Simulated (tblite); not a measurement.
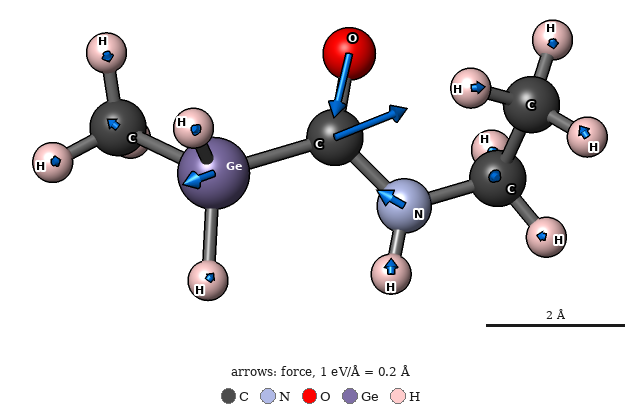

Starting geometry of C4H11GeNO (charge +1, multiplicity 2) with the computed forces as blue arrows. A ball-and-stick model, seen face on.

Method: tblite 0.8.0, GFN2-xTB geometry optimisation, gas phase. 

Question: What follows when this structure is relaxed?

Answer: It isn't relaxed: the largest force vector, on a C atom, is 6.15 eV/Å. The final displacements have little in common with the starting forces (cosine between the two patterns 0.22). After 154 geometry steps the energy has fallen by 33.0 kcal/mol. The atom that moves furthest after the best rigid fit is an H atom (1.41 Å). By element the largest moves are H 1.41 Å, O 1.23 Å, C 0.50 Å, N 0.42 Å, Ge 0.25 Å. Among the contacts that change: C–Ge 1.920 → 2.205 Å, C–N 1.417 → 1.293 Å, C–O 1.275 → 1.187 Å, Ge–H 1.579 → 1.519 Å. Among the angles between lasting bonds that change: N–C–O 122.7° → 137.3°, C–Ge–H 105.2° → 118.8°, C–Ge–H 110.4° → 98.8°. Among other motions, groups turn about C–N by about 60°, C–C by about 50°, C–Ge by about 40°. Cost: 0.83 s on 1 thread of Arm Neoverse V2 (shared host).
